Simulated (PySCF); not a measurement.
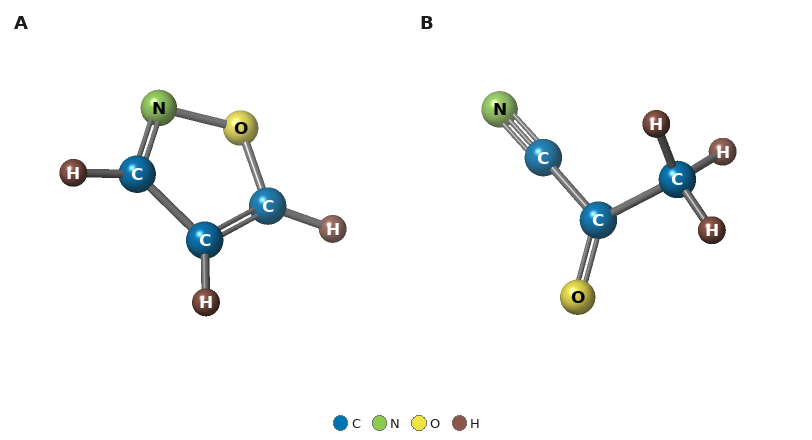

2 stationary structures of one formula. Geometries: PBE0-D3(BJ)/def2-SVP. Electronic energies: PBE0-D3(BJ)/def2-SVP (PySCF 2.14.0), without zero-point energy. No frequency run is at hand to confirm each as a minimum.

Rank them by energy, lowest first.

B is lowest; A lies 0.567 eV above it (Cs). A is `c1cnoc1`, B is `CC(=O)C#N`.

Cost: of two timed runs behind this (PBE0-D3(BJ)/def2-SVP geometry optimisation; inputs of 8 atoms), the shorter took 16 s of wall time and the longer 37 s, on one thread (processor not recorded).
